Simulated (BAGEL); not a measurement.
# One shape, several levels: singlet C2H2FSi−

We compute a comparison of 6 runs (HF/STO-3G, HF/def2-SVPD, B3LYP/6-31G*, B3LYP/def2-SVPD, PBE0/def2-SVPD, RI-MP2/def2-SVPD) of singlet C2H2FSi−. 

The results are computed with BAGEL 1.2.2.

1 further run of the same task is left out (set aside as unsound or not needed). Runs told in other sessions of the task aren't counted.

## 1. The molecule

The species is C2H2FSi− (6 atoms), meant as a singlet with charge -1. SMILES of the parent species: `C#C[SiH]F`. Geometry: relaxed at PBE0-D4/def2-TZVP. That shape belongs to the parent species and isn't relaxed for this state.

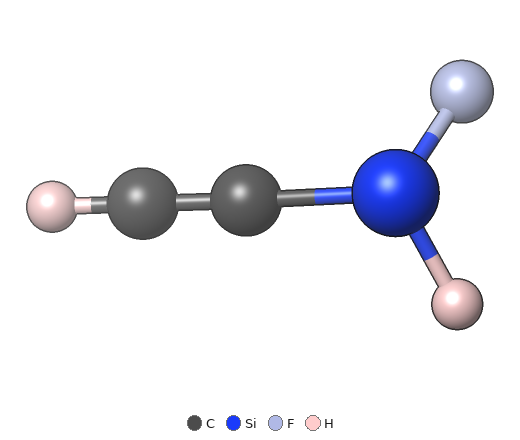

Viewed from a chosen angle; carbon dark grey, silicon blue, fluorine light blue, hydrogen pink.

## 2. The energy at HF/STO-3G (density fitting with qzvpp-jkfit) (run 1)

The input, input.json:

```json
{ "bagel": [

{
  "title": "molecule",
  "basis": "sto-3g",
  "df_basis": "qzvpp-jkfit",
  "angstrom": true,
  "geometry": [
    { "atom": "C", "xyz": [       0.118100,      -0.680000,      -1.605700 ] },
    { "atom": "C", "xyz": [       0.120400,      -0.213700,      -0.490100 ] },
    { "atom": "Si", "xyz": [       0.338300,       0.466700,       1.168800 ] },
    { "atom": "F", "xyz": [      -0.478000,      -0.412300,       2.226800 ] },
    { "atom": "H", "xyz": [       0.100300,      -1.089200,      -2.590300 ] },
    { "atom": "H", "xyz": [      -0.157100,       1.864400,       1.244300 ] }
  ]
},

{ "title": "hf", "charge": -1 },

{ "title": "print", "file": "orbitals.molden", "orbitals": true }

]}
```

Started as:

```console
$ BAGEL_NUM_THREADS=1 BAGEL input.json > input.out
```

Output:

```text
* using 1 threads per process

  ===============================================================
  ===============================================================

  *** Geometry ***

  { "atom" : "C", "xyz" : [      0.223177,     -1.285014,     -3.034333 ] },
  { "atom" : "C", "xyz" : [      0.227523,     -0.403834,     -0.926155 ] },
  { "atom" : "Si", "xyz" : [      0.639294,      0.881935,      2.208712 ] },
  { "atom" : "F", "xyz" : [     -0.903289,     -0.779134,      4.208042 ] },
  { "atom" : "H", "xyz" : [      0.189540,     -2.058290,     -4.894958 ] },
  { "atom" : "H", "xyz" : [     -0.296876,      3.523205,      2.351386 ] },

  Number of auxiliary basis functions:      391

  Since a DF basis is specified, we compute 2- and 3-index integrals:
    o Being stored without compression. Storage requirement is 0.002 GB

  Number of basis functions:       26
  Number of electrons      :       37

    * METHOD: MOLECULE                             0.10

  *** RHF ***

  === Nuclear Repulsion ===
   130.5760007012

      * DIIS with orbital gradients will be used.

  === RHF iteration (sto-3g) ===
      0       -459.27236771          0.01202976           0.01
      1       -459.32238443          0.00361324           0.01
      2       -459.32591379          0.00231138           0.01
      3       -459.32702163          0.00053608           0.01
      4       -459.32717700          0.00013997           0.01
      5       -459.32719315          0.00006072           0.01
      6       -459.32719573          0.00002588           0.01
      7       -459.32719624          0.00000558           0.01
      8       -459.32719626          0.00000162           0.01
      9       -459.32719627          0.00000032           0.01
     10       -459.32719627          0.00000020           0.01
     11       -459.32719627          0.00000007           0.01
     12       -459.32719627          0.00000003           0.01
     13       -459.32719627          0.00000001           0.01
    * SCF iteration converged.

    * Permanent dipole moment:
           (    0.433430,     0.348165,     0.247413) a.u.

    * METHOD: HF                                   0.24

    * METHOD: PRINT                                0.00

  ===============================================================
```

It took 0.49 s on 1 thread of Arm Neoverse V1, shared host; peak memory 0.082 GiB.

## 3. The energy at HF/def2-SVPD (density fitting with qzvpp-jkfit) (run 2)

The input, calc.json:

```json
{ "bagel": [

{
  "title": "molecule",
  "basis": "def2-svpd.json",
  "df_basis": "qzvpp-jkfit",
  "angstrom": true,
  "geometry": [
    { "atom": "C", "xyz": [    0.118100,   -0.680000,   -1.605700 ] },
    { "atom": "C", "xyz": [    0.120400,   -0.213700,   -0.490100 ] },
    { "atom": "Si", "xyz": [    0.338300,    0.466700,    1.168800 ] },
    { "atom": "F", "xyz": [   -0.478000,   -0.412300,    2.226800 ] },
    { "atom": "H", "xyz": [    0.100300,   -1.089200,   -2.590300 ] },
    { "atom": "H", "xyz": [   -0.157100,    1.864400,    1.244300 ] }
  ]
},
{ "title": "hf", "charge": -1 },
{ "title": "print", "file": "orbitals.molden", "orbitals": true }

]}
```

The basis set def2-SVPD is read from a file made from the Basis Set Exchange's data (not shown).

Started as:

```console
$ BAGEL_NUM_THREADS=1 BAGEL calc.json > calc.out
```

Output:

```text
* using 1 threads per process

  ===============================================================
  ===============================================================

  *** Geometry ***

  { "atom" : "C", "xyz" : [      0.223177,     -1.285014,     -3.034333 ] },
  { "atom" : "C", "xyz" : [      0.227523,     -0.403834,     -0.926155 ] },
  { "atom" : "Si", "xyz" : [      0.639294,      0.881935,      2.208712 ] },
  { "atom" : "F", "xyz" : [     -0.903289,     -0.779134,      4.208042 ] },
  { "atom" : "H", "xyz" : [      0.189540,     -2.058290,     -4.894958 ] },
  { "atom" : "H", "xyz" : [     -0.296876,      3.523205,      2.351386 ] },

  Number of auxiliary basis functions:      391

  Since a DF basis is specified, we compute 2- and 3-index integrals:
    o Being stored without compression. Storage requirement is 0.033 GB

  Number of basis functions:      103
  Number of electrons      :       37

    * METHOD: MOLECULE                             0.17

  *** RHF ***

  === Nuclear Repulsion ===
   130.5760007012

      * DIIS with orbital gradients will be used.

  === RHF iteration (def2-svpd.json) ===
      0       -464.70080590          0.02084924           0.07
      1       -464.89191172          0.01484057           0.06
      2       -465.00024212          0.00190397           0.06
      3       -465.00346280          0.00077080           0.06
      4       -465.00401837          0.00023287           0.06
      5       -465.00413953          0.00011406           0.06
      6       -465.00415675          0.00007480           0.06
      7       -465.00416539          0.00002634           0.06
      8       -465.00416674          0.00001506           0.06
      9       -465.00416717          0.00000731           0.06
     10       -465.00416730          0.00000262           0.06
     11       -465.00416732          0.00000130           0.06
     12       -465.00416732          0.00000055           0.06
     13       -465.00416732          0.00000030           0.06
     14       -465.00416732          0.00000013           0.06
     15       -465.00416732          0.00000006           0.06
     16       -465.00416732          0.00000003           0.06
     17       -465.00416732          0.00000001           0.06
     18       -465.00416732          0.00000001           0.06
    * SCF iteration converged.

    * Permanent dipole moment:
           (    0.992457,     0.530229,     0.936215) a.u.

    * METHOD: HF                                   1.36

    * METHOD: PRINT                                0.02

  ===============================================================
```

Wall time 1.7 s (1 thread of Arm Neoverse V1, shared host); peak memory 0.11 GiB.

Runs 3 to 5 aren't shown in full; the table further down has their settings and results.

## 4. The energy at RI-MP2/def2-SVPD (density fitting with qzvpp-jkfit) (run 6)

The input, job.json:

```json
{ "bagel" : [

{
  "title" : "molecule",
  "basis" : "def2-svpd.json",
  "df_basis" : "qzvpp-jkfit",
  "angstrom" : true,
  "geometry" : [
    { "atom" : "C", "xyz" : [       0.118100,      -0.680000,      -1.605700 ] },
    { "atom" : "C", "xyz" : [       0.120400,      -0.213700,      -0.490100 ] },
    { "atom" : "Si", "xyz" : [       0.338300,       0.466700,       1.168800 ] },
    { "atom" : "F", "xyz" : [      -0.478000,      -0.412300,       2.226800 ] },
    { "atom" : "H", "xyz" : [       0.100300,      -1.089200,      -2.590300 ] },
    { "atom" : "H", "xyz" : [      -0.157100,       1.864400,       1.244300 ] }
  ]
},

{
  "title" : "hf",
  "charge" : -1
},

{
  "title" : "mp2",
  "charge" : -1,
  "ncore" : 8
}

]}
```

The basis set def2-SVPD is read from a file made from the Basis Set Exchange's data (not shown).

Started as:

```console
$ BAGEL_NUM_THREADS=1 BAGEL job.json > job.out
```

Output:

```text
* using 1 threads per process

  ===============================================================
  ===============================================================

  *** Geometry ***

  { "atom" : "C", "xyz" : [      0.223177,     -1.285014,     -3.034333 ] },
  { "atom" : "C", "xyz" : [      0.227523,     -0.403834,     -0.926155 ] },
  { "atom" : "Si", "xyz" : [      0.639294,      0.881935,      2.208712 ] },
  { "atom" : "F", "xyz" : [     -0.903289,     -0.779134,      4.208042 ] },
  { "atom" : "H", "xyz" : [      0.189540,     -2.058290,     -4.894958 ] },
  { "atom" : "H", "xyz" : [     -0.296876,      3.523205,      2.351386 ] },

  Number of auxiliary basis functions:      391

  Since a DF basis is specified, we compute 2- and 3-index integrals:
    o Being stored without compression. Storage requirement is 0.033 GB

  Number of basis functions:      103
  Number of electrons      :       37

    * METHOD: MOLECULE                             0.17

  *** RHF ***

  === Nuclear Repulsion ===
   130.5760007012

      * DIIS with orbital gradients will be used.

  === RHF iteration (def2-svpd.json) ===
      0       -464.70080590          0.02084924           0.07
      1       -464.89191172          0.01484057           0.06
      2       -465.00024212          0.00190397           0.06
      3       -465.00346280          0.00077080           0.06
      4       -465.00401837          0.00023287           0.06
      5       -465.00413953          0.00011406           0.06
[... 11 lines of this table left out ...]
     17       -465.00416732          0.00000001           0.06
     18       -465.00416732          0.00000001           0.06
    * SCF iteration converged.

    * Permanent dipole moment:
           (    0.992457,     0.530229,     0.936215) a.u.

    * METHOD: HF                                   1.36

  *** RHF ***

  === Nuclear Repulsion ===
   130.5760007012

      * DIIS with orbital gradients will be used.

  === RHF iteration (def2-svpd.json) ===
      0       -465.00416732          0.00000001           0.06
    * SCF iteration converged.

    * Permanent dipole moment:
           (    0.992457,     0.530229,     0.936215) a.u.

  === DF-MP2 calculation ===

    * freezing 8 orbitals
    * 3-index integral transformation done
    * assembly done

      MP2 correlation energy:   -0.5618468296      0.05

      MP2 total energy:       -465.5660141495

    * METHOD: MP2                                  0.18

  ===============================================================
```

Run time: 1.9 s. Hardware: 1 thread of Arm Neoverse V1, shared host; peak memory 0.11 GiB.

## 5. Overview of the runs

| run | level | frozen core orbitals | energy (Eh) | HOMO energy (eV) | LUMO energy (eV) | HOMO–LUMO gap (eV) | wall time |
| --- | --- | --- | --- | --- | --- | --- | --- |
| 1 | HF/STO-3G (density fitting with qzvpp-jkfit) | – | -459.327196 | 4.10 | 16.92 | 12.82 | 0.49 s |
| 2 | HF/def2-SVPD (density fitting with qzvpp-jkfit) | – | -465.004167 | -0.91 | 6.09 | 7.00 | 1.7 s |
| 3 | B3LYP/6-31G* (density fitting with qzvpp-jkfit, spherical functions) | – | -466.704742 | 1.69 | 5.28 | 3.59 | 4.8 s |
| 4 | B3LYP/def2-SVPD (density fitting with qzvpp-jkfit) | – | -466.533687 | 1.08 | 4.30 | 3.22 | 9.6 s |
| 5 | PBE0/def2-SVPD (density fitting with qzvpp-jkfit) | – | -466.192774 | 0.92 | 4.51 | 3.58 | 8.1 s |
| 6 | RI-MP2/def2-SVPD (density fitting with qzvpp-jkfit) | 8 | -465.566014 | – | – | – | 1.9 s |

## 6. Summary of results

```
                                          quantity          value
                               run 6: total energy  -465.56601 Eh
run 6: correlation energy (8 core orbitals frozen)     -561.8 mEh
```

Over runs 1, 2, 3, 4, 5 the HOMO–LUMO gap runs from 3.22 eV (B3LYP/def2-SVPD) to 12.82 eV (HF/STO-3G). The two ends differ in method and basis. The empty levels of an anion lie above zero and hang on the basis. Totals of different functionals can't be ranked against each other. In runs 1, 3, 4, 5 the HOMO lies above zero, from self-interaction, a short basis or an electron that isn't bound. In run 1 the basis is minimal, so the values are rough. All runs together took 27 s, the longest 9.6 s.
